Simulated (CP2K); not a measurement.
# C4H5N (3-butenenitrile) at SVWN5/def2-SVP

What is the vertical ionisation energy of C4H5N (3-butenenitrile) at SVWN5/def2-SVP? 

Program for the calculation: CP2K 2026.2.

## Step 1: Starting point

C4H5N: 10 atoms, total charge 0, spin state singlet. SMILES: `C=CCC#N`. Geometry: relaxed at PBE0-D4/def2-TZVP. This is one conformer, not always the lowest.

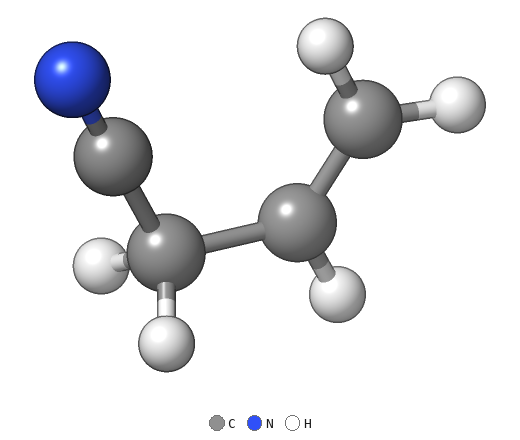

Viewed from a chosen angle; carbon grey, nitrogen blue, hydrogen white.

## Step 2: A single-point energy at SVWN5/def2-SVP

The input, job.inp:

```
&GLOBAL
   PROJECT job
   RUN_TYPE ENERGY
   PRINT_LEVEL MEDIUM
&END GLOBAL

&FORCE_EVAL
   METHOD QUICKSTEP
   &DFT
      BASIS_SET_FILE_NAME ./def2_svp.basis
      POTENTIAL_FILE_NAME POTENTIAL
      CHARGE 0
      MULTIPLICITY 1
      &QS
         METHOD GAPW
         EPS_DEFAULT 1.0E-10
      &END QS
      &MGRID
         CUTOFF 280
         REL_CUTOFF 50
         NGRIDS 4
      &END MGRID
      # no periodic images
      &POISSON
         PERIODIC NONE
         POISSON_SOLVER MULTIPOLE
      &END POISSON
      &SCF
         SCF_GUESS ATOMIC
         EPS_SCF 1.0E-07
         MAX_SCF 150
         ADDED_MOS 3
         &DIAGONALIZATION
            ALGORITHM STANDARD
         &END DIAGONALIZATION
         &MIXING
            METHOD DIRECT_P_MIXING
            ALPHA 0.4
         &END MIXING
      &END SCF
      # exchange and correlation
      &XC
         &XC_FUNCTIONAL
            &LDA_X
            &END LDA_X
            &LDA_C_VWN
            &END LDA_C_VWN
         &END XC_FUNCTIONAL
      &END XC
      # extra output
      &PRINT
         &MOMENTS
            PERIODIC F
            REFERENCE COM
            MAX_MOMENT 1
         &END MOMENTS
         &MO ON
            ENERGIES T
            OCCUPATION_NUMBERS T
            NDIGITS 6
            &EACH
               QS_SCF 0
            &END EACH
            ADD_LAST NUMERIC
         &END MO
         &LOWDIN ON
         &END LOWDIN
         &HIRSHFELD OFF
         &END HIRSHFELD
      &END PRINT
   &END DFT
   # atoms, cell and kinds
   &SUBSYS
      # vacuum box
      &CELL
         ABC [angstrom] 10.6 10.8 10.1
         PERIODIC NONE
      &END CELL
      &COORD
         C      4.250700     4.372850     4.211750
         C      5.049000     4.324450     5.264850
         C      6.100000     5.339850     5.612650
         C      6.192100     6.438350     4.666050
         N      6.254400     7.300050     3.908450
         H      4.301600     5.184450     3.493250
         H      3.517500     3.595650     4.035350
         H      4.977500     3.499950     5.968650
         H      5.904900     5.758150     6.606750
         H      7.082500     4.858350     5.676950
      &END COORD
      &KIND C
         BASIS_SET def2-SVP
         POTENTIAL ALL
         LEBEDEV_GRID 194
         RADIAL_GRID 100
      &END KIND
      &KIND N
         BASIS_SET def2-SVP
         POTENTIAL ALL
         LEBEDEV_GRID 194
         RADIAL_GRID 100
      &END KIND
      &KIND H
         BASIS_SET def2-SVP
         POTENTIAL ALL
         LEBEDEV_GRID 194
         RADIAL_GRID 100
      &END KIND
   &END SUBSYS
&END FORCE_EVAL
```

Command:

```bash
OMP_NUM_THREADS=1 cp2k.psmp -i job.inp > job.out 2>&1
```

Standard output:

```text
CP2K| version string:                                       CP2K version 2026.2
[...]
 GLOBAL| Method name                                                        CP2K
[...]
 GLOBAL| Run type                                                         ENERGY
[...]
 DFT| Spin restricted Kohn-Sham (RKS) calculation                            RKS
 DFT| Multiplicity                                                             1
[...]
 DFT| Charge                                                                   0
[...]
 FUNCTIONAL| LDA_X:
[...]
 FUNCTIONAL| LDA_C_VWN:
[...]
 QS| Method:                                                                GAPW
[...]
 QS| Density cutoff [a.u.]:                                                140.0
[...]
 QS| Relative density cutoff [a.u.]:                                        25.0
[...]
                             - Atoms:                                         10
[...]
                             - Spherical basis functions:                     95
[...]
 Number of electrons:                                                         36
[...]
     1 P_Mix/Diag. 0.40E+00    0.5     0.69510019      -208.8793653967 -2.09E+02
[...]
    20 DIIS/Diag.  0.23E-06    0.5     0.00000009      -208.0880970499 -5.12E-13
  *** SCF run converged in    20 steps ***
[...]
  Overlap energy of the core charge distribution:               0.00004272524045
  Self energy of the core charge distribution:               -171.30293301373641
  Core Hamiltonian energy:                                    -34.23532686422578
  Hartree energy:                                              67.15240919734262
  Exchange-correlation energy:                                -12.14921375154204
[...]
                     Mulliken Population Analysis
 #  Atom  Element  Kind  Atomic population                           Net charge
       1     C        1          6.057313                             -0.057313
       2     C        1          6.166966                             -0.166966
       3     C        1          5.903189                              0.096811
       4     C        1          6.331626                             -0.331626
       5     N        2          6.936336                              0.063664
       6     H        3          0.931820                              0.068180
       7     H        3          0.935655                              0.064345
       8     H        3          0.944545                              0.055455
       9     H        3          0.896031                              0.103969
      10     H        3          0.896518                              0.103482
 # Total charge                             36.000000                 -0.000000
[...]
  Dipole moment [Debye]
    X= -0.2182498E+00 Y= -0.2756724E+01 Z=  0.2384124E+01  Total=      3.6511929
 ENERGY| Total FORCE_EVAL ( QS ) energy [hartree]           -208.088097049851427
[...]
```

Wall time 11 s (1 thread of Arm Neoverse V2, shared host); peak memory 0.61 GiB.

## Step 3: The doublet cation, same level

The input, gas.inp:

```
&GLOBAL
   PROJECT_NAME gas
   RUN_TYPE ENERGY
   PRINT_LEVEL MEDIUM
&END GLOBAL
&FORCE_EVAL
   METHOD Quickstep
   &DFT
      BASIS_SET_FILE_NAME ./def2_svp.basis
      POTENTIAL_FILE_NAME POTENTIAL
      CHARGE 1
      MULTIPLICITY 2
      SPIN_POLARIZED T
      &QS
         METHOD GAPW
         EPS_DEFAULT 1.0E-10
      &END QS
      &MGRID
         CUTOFF 280
         REL_CUTOFF 50
         NGRIDS 4
      &END MGRID
      &POISSON
         PERIODIC NONE
         POISSON_SOLVER MULTIPOLE
      &END POISSON
      &SCF
         SCF_GUESS ATOMIC
         EPS_SCF 1.0E-06
         MAX_SCF 30
         &OT
            MINIMIZER CG
            PRECONDITIONER FULL_ALL
         &END OT
         &OUTER_SCF
            EPS_SCF 1.0E-06
            MAX_SCF 8
         &END OUTER_SCF
      &END SCF
      &XC
         &XC_FUNCTIONAL
            &LDA_X
            &END LDA_X
            &LDA_C_VWN
            &END LDA_C_VWN
         &END XC_FUNCTIONAL
      &END XC
      &PRINT
         &MOMENTS
            PERIODIC F
            REFERENCE COM
            MAX_MOMENT 1
         &END MOMENTS
         &MO_CUBES
            NLUMO 5
            NHOMO -1
            WRITE_CUBE F
         &END MO_CUBES
         &LOWDIN ON
         &END LOWDIN
         &HIRSHFELD OFF
         &END HIRSHFELD
      &END PRINT
   &END DFT
   &SUBSYS
      &CELL
         ABC 10.6 10.8 10.1
         PERIODIC NONE
      &END CELL
      &COORD
         UNIT bohr
         C     -2.1350126    -1.3006985    -1.3726971
         C     -0.6264442    -1.3921612     0.6173735
         C      1.3596579     0.5266667     1.2746203
         C      1.5337017     2.6025308    -0.5141945
         N      1.6514317     4.2309078    -1.9458510
         H     -2.0388255     0.2330032    -2.7304653
         H     -3.5205598    -2.7693936    -1.7060447
         H     -0.7615596    -2.9502404     1.9473628
         H      0.9909724     1.3171391     3.1531970
         H      3.2163139    -0.3832365     1.3961297
      &END COORD
      &TOPOLOGY
         &CENTER_COORDINATES
         &END CENTER_COORDINATES
      &END TOPOLOGY
      &KIND C
         BASIS_SET def2-SVP
         POTENTIAL ALL
         LEBEDEV_GRID 194
         RADIAL_GRID 100
      &END KIND
      &KIND N
         BASIS_SET def2-SVP
         POTENTIAL ALL
         LEBEDEV_GRID 194
         RADIAL_GRID 100
      &END KIND
      &KIND H
         BASIS_SET def2-SVP
         POTENTIAL ALL
         LEBEDEV_GRID 194
         RADIAL_GRID 100
      &END KIND
   &END SUBSYS
&END FORCE_EVAL
```

Command:

```bash
OMP_NUM_THREADS=1 cp2k.psmp gas.inp > gas.out
```

Standard output (excerpt; [...] marks lines left out):

```text
CP2K| version string:                                       CP2K version 2026.2
[...]
 GLOBAL| Method name                                                        CP2K
[...]
 GLOBAL| Run type                                                         ENERGY
[...]
 DFT| Spin unrestricted (spin-polarized) Kohn-Sham calculation               UKS
 DFT| Multiplicity                                                             2
[...]
 DFT| Charge                                                                   1
[...]
 FUNCTIONAL| LDA_X:
[...]
 FUNCTIONAL| LDA_C_VWN:
[...]
 QS| Method:                                                                GAPW
[...]
 QS| Density cutoff [a.u.]:                                                140.0
[...]
 QS| Relative density cutoff [a.u.]:                                        25.0
[...]
                             - Atoms:                                         10
[...]
                             - Spherical basis functions:                     95
[...]
 Number of electrons:                                                         18
[...]
     1 OT CG       0.15E+00    0.8     0.18344333      -195.1412447934 -1.95E+02
[...]
    23 OT CG       0.26E+00    0.9     0.00000057      -207.7065396236 -5.88E-10
  *** SCF run converged in    23 steps ***
[...]
  Overlap energy of the core charge distribution:               0.00004272524522
  Self energy of the core charge distribution:               -171.30293301373641
  Core Hamiltonian energy:                                    -34.53041974159736
  Hartree energy:                                              67.49339455376915
  Exchange-correlation energy:                                -11.81583204354342
[...]
                     Mulliken Population Analysis
 #  Atom  Element  Kind  Atomic population (alpha,beta) Net charge  Spin moment
       1     C        1         3.165387     2.734172     0.100441     0.431215
       2     C        1         3.172532     2.911679    -0.084211     0.260852
       3     C        1         2.970195     2.938178     0.091627     0.032018
       4     C        1         3.150418     3.099124    -0.249542     0.051295
       5     N        2         3.474685     3.328735     0.196580     0.145950
[...]
  Dipole moment [Debye]
    X= -0.1607579E+01 Y= -0.4805687E+01 Z=  0.2615594E+01  Total=      5.7026544
[...]
 HOMO - LUMO gap [eV] :    0.198876
 ENERGY| Total FORCE_EVAL ( QS ) energy [hartree]           -207.706539623586934
[...]
```

It took 80 s on 1 thread of Arm Neoverse V2, shared host; peak memory 0.67 GiB.

## Step 4: Summary of results

At SVWN5/def2-SVP:

| quantity | value |
| --- | --- |
| singlet C4H5N: total energy | -208.08810 Eh |
| singlet C4H5N: dipole moment | 3.65 D |
| singlet C4H5N: HOMO energy | -6.97 eV |
| singlet C4H5N: LUMO energy | -1.21 eV |
| singlet C4H5N: HOMO–LUMO gap | 5.76 eV |
| doublet cation: total energy | -207.70654 Eh |
| doublet cation: HOMO energy (highest over α and β) | -13.85 eV |
| doublet cation: LUMO energy (lowest over α and β) | -13.65 eV |
| doublet cation: ⟨S²⟩ | 0.751 |
| vertical ionisation energy (to the doublet cation) | 10.383 eV |

What this shows: Removing an electron at fixed nuclei costs 10.38 eV (1002 kJ/mol). The negative HOMO energy of the first species, 6.97 eV, lies 3.42 eV below that difference.
